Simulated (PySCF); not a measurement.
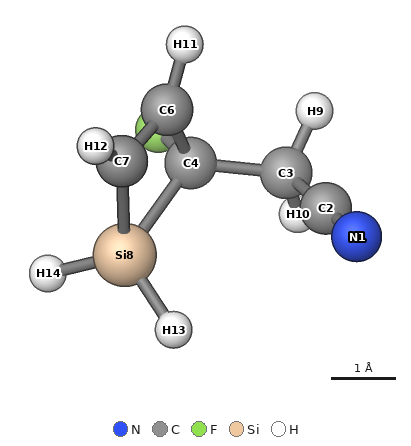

Fig. 1: The structure (ball-and-stick view, seen at a tilt; atoms are numbered from 1 in the order of the input). Bond lengths as drawn: C–C 1.34 to 1.53 Å, C–F 1.40 Å, C–H 1.08 to 1.10 Å, C–N 1.14 Å, C–Si 1.89 to 1.96 Å and H–Si 1.46 Å.

## Run report: C₅H₆FNSi, excited-state calculation

System: C₅H₆FNSi, SMILES N#CC[C@]1(F)C=C[SiH2]1.
Method: TDDFT wB97X-D/def2-SVPD, vertical, gas phase, core orbitals frozen in the response (PySCF 2.14.0).

The geometry comes from this level: GFN2-xTB.

## The input
```
{"job": {"kind": "uv", "xc": "wB97X-D", "basis": "def2-SVPD", "nstates": 8, "ntriplets": 3}, "charge": 0, "multiplicity": 1}
N     -1.446947     1.743007     1.715331
C     -1.513560     0.956800     0.887881
C     -1.580898    -0.033361    -0.149910
C     -0.180034    -0.513460    -0.539048
F     -0.355833    -1.447753    -1.565688
C      0.618741    -1.081569     0.605770
C      1.703948    -0.306585     0.681638
Si     1.271167     0.775805    -0.806564
H     -2.179662    -0.880537     0.203670
H     -2.074294     0.396015    -1.027020
H      0.329043    -1.930345     1.205450
H      2.497992    -0.383839     1.405356
H      0.899681     2.169908    -0.599312
H      2.009976     0.535440    -2.039720
```

The first line tells a small driver script what to run in PySCF; the rest is the geometry in Å.

Hardware: 1 CPU thread, shared host.

Launch command:
```bash
OMP_NUM_THREADS=1 python <driver script> task.json out
```

## What the program printed
```
coarse grid: 12928 points
cycle   1  E = -637.4984549278  dE =  1.258e+00  |g| = 6.902e-01  |ddm| = 5.627e+00
cycle   2  E = -637.4052803307  dE =  9.317e-02  |g| = 1.019e+00  |ddm| = 1.952e+00
cycle   3  E = -637.6092088368  dE = -2.039e-01  |g| = 8.267e-02  |ddm| = 1.200e+00
cycle   4  E = -637.6103188801  dE = -1.110e-03  |g| = 5.605e-02  |ddm| = 1.828e-01
cycle   5  E = -637.6109363195  dE = -6.174e-04  |g| = 1.131e-02  |ddm| = 8.914e-02
cycle   6  E = -637.6109643053  dE = -2.799e-05  |g| = 3.326e-03  |ddm| = 3.094e-02
cycle   7  E = -637.6109674966  dE = -3.191e-06  |g| = 6.258e-04  |ddm| = 9.777e-03
final grid: 122800 points
cycle   8  E = -637.6996314645  dE = -1.032e-04  |g| = 7.644e-03  |ddm| = 1.754e-01
cycle   9  E = -637.6996287204  dE =  2.744e-06  |g| = 9.121e-03  |ddm| = 2.744e-02
cycle  10  E = -637.6996428303  dE = -1.411e-05  |g| = 1.101e-03  |ddm| = 8.674e-03
cycle  11  E = -637.6996429930  dE = -1.627e-07  |g| = 7.513e-04  |ddm| = 2.604e-03
cycle  12  E = -637.6996431161  dE = -1.231e-07  |g| = 1.582e-04  |ddm| = 1.339e-03
cycle  13  E = -637.6996431218  dE = -5.656e-09  |g| = 3.973e-05  |ddm| = 3.499e-04
cycle  14  E = -637.6996431223  dE = -5.493e-10  |g| = 8.789e-06  |ddm| = 1.236e-04
```

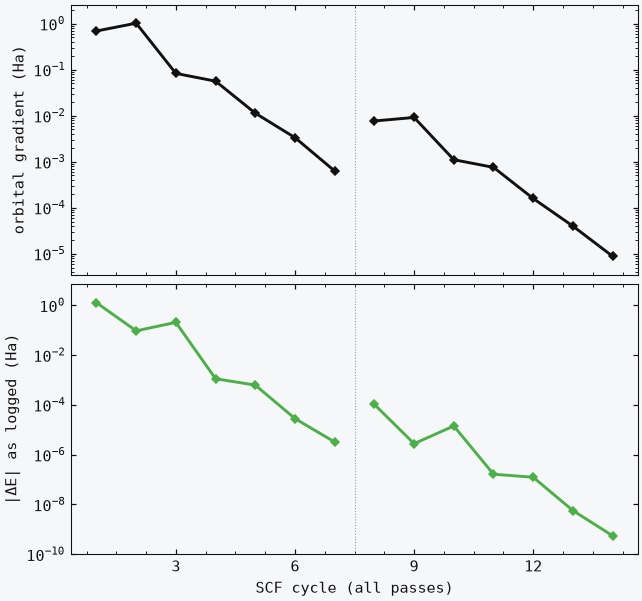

Fig. 2: Convergence of the self-consistent field: orbital gradient and size of the energy change against the SCF cycle. The dotted line marks the change from a coarse to the final integration grid. The first 7 cycles use a coarse grid, the final grid takes over at cycle 8, and the field converges after 14 cycles in all.

```
converged SCF energy = -637.6996431223

Static polarisability (au): isotropic 82.614, principal 76.907 82.241 88.695

Singlet excitations
state   eV       nm        f      main configurations
  1   6.1585    201.3   0.00613   H->L 0.83, H-1->L 0.14
  2   6.5739    188.6   0.00385   H-2->L 0.86
  3   6.8713    180.4   0.00178   H->L+1 0.62, H-1->L 0.22
  4   7.1669    173.0   0.07489   H-1->L+1 0.36, H-1->L 0.29, H->L+1 0.21
  5   7.4335    166.8   0.15758   H-1->L+1 0.52, H-1->L 0.24
  6   7.7414    160.2   0.02626   H-2->L+1 0.76
  7   7.7850    159.3   0.00217   H-4->L 0.24, H-3->L+3 0.11, H-4->L+4 0.09
  8   7.8545    157.9   0.00167   H-4->L 0.15, H-3->L 0.14, H-7->L 0.12

Triplet excitations (Tamm-Dancoff, eV): 4.5279 5.9868 6.1044
```

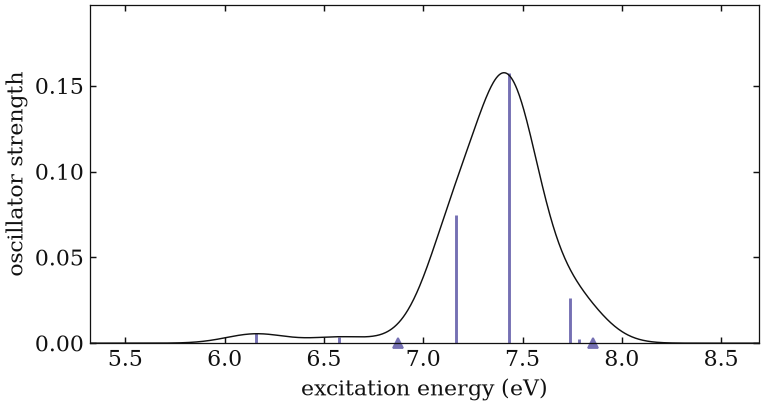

Fig. 3: Computed excitations as sticks (degenerate states added up, dark ones marked on the axis), with a Gaussian envelope of 0.35 eV full width at half maximum, scaled to the tallest. Of the 8 states the lowest lies at 6.16 eV (f = 0.006); the strongest line is at 7.43 eV, or 167 nm (f = 0.158).

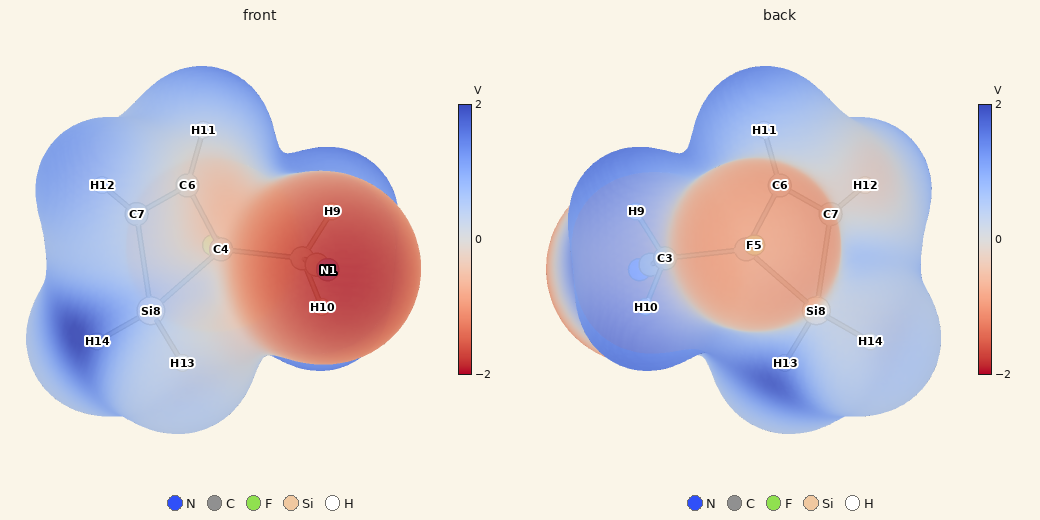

Fig. 4: The molecular electrostatic potential painted on the density surface at 0.002 e/bohr³, seen face on and from behind; the colour scale runs from red (negative) to blue (positive). A positive charge is drawn to the negative regions and a negative charge to the positive ones.

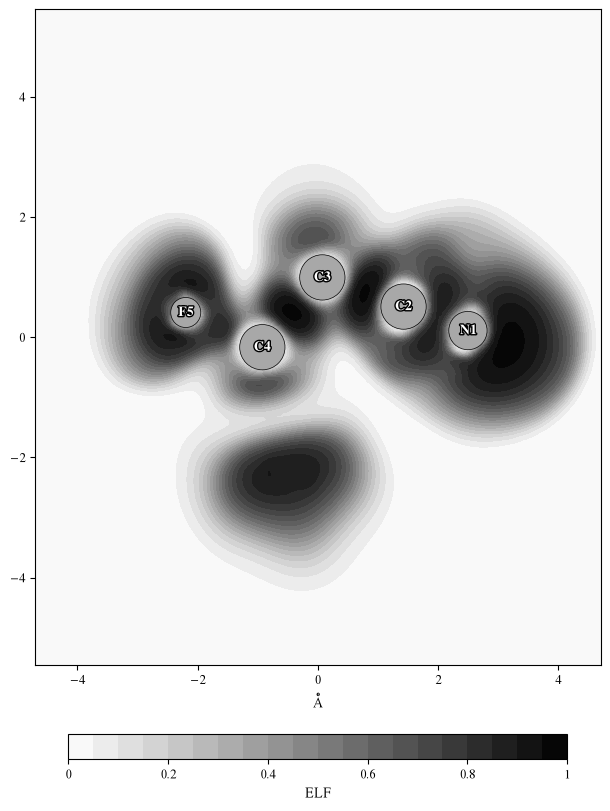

Fig. 5: Electron localisation function on the plane of atoms C3, C4 and F5. Grey discs, where drawn, cover atomic cores. Atoms in the plane: N, C and F. C–N (1.14 Å): the ELF peaks at about 0.85 between the atoms; a double or triple bond. C–F (1.40 Å): the ELF peaks at about 0.85 between the atoms (a polar covalent bond). C–C (1.44 Å): the ELF peaks at about 0.95 between the atoms, which marks localised, shared-pair bonding.

## Results in brief

```json
{"quantity": "outcome", "value": "converged"}
{"quantity": "total energy", "value": "−637.699643 hartree"}
{"quantity": "HOMO", "value": "−10.13 eV"}
{"quantity": "LUMO", "value": "0.89 eV"}
{"quantity": "dipole moment", "value": "1.92 D"}
{"quantity": "mean polarisability", "value": "82.61 a.u."}
{"quantity": "lowest singlet excitation", "value": "6.16 eV"}
{"quantity": "wall time", "value": "89 s"}
{"quantity": "peak memory", "value": "0.91 GiB"}
```

Hardware used: one thread of Arm Neoverse N1. The machine was shared with other jobs.
